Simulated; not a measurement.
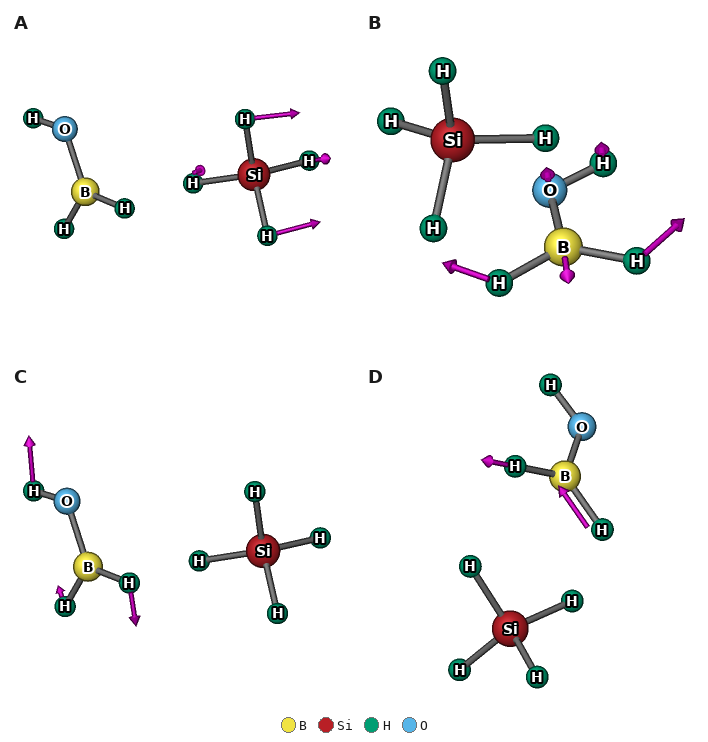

4 normal modes of one molecule or complex, as arrows. Harmonic vibrations computed with RKS PBE0-D4/def2-TZVP at a stationary point of the same level.

> Match the panels to the wavenumbers 900 cm⁻¹, 1171 cm⁻¹, 1383 cm⁻¹, 2648 cm⁻¹.

A: 900 cm⁻¹, H–Si–H bending
B: 1383 cm⁻¹
C: 1171 cm⁻¹, angle bending
D: 2648 cm⁻¹, out-of-phase stretching of 2 B–H bonds

Time and hardware: the PBE0-D4/def2-TZVP vibrational analysis behind this (10 atoms in its input) took 96 s of wall time on 2 threads (processor not recorded). The program was a development build.
